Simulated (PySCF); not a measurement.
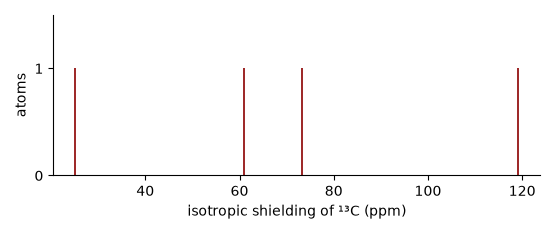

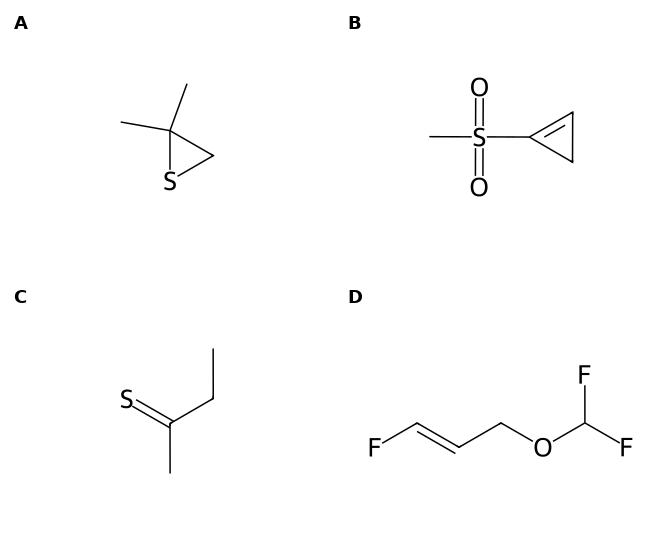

The sticks are computed shieldings of one of the molecules, for one fixed geometry (GFN2-xTB) with near-equal lines merged to their mean. Low shielding means a high chemical shift. Method: GIAO PBE0/pcSseg-1 NMR shielding, non-relativistic, gas phase (PySCF 2.14.0).

### Which molecule gives this pattern?

D, `F/C=C/COC(F)F`. Its 4 C atoms give lines at 25.2, 60.9, 73.3, 119.2 ppm.

Cost: 4 timed runs behind this (PBE0/pcSseg-1 NMR shielding; inputs of 13 atoms) took 9.7 to 20 s of wall time each, on one thread (processor not recorded).
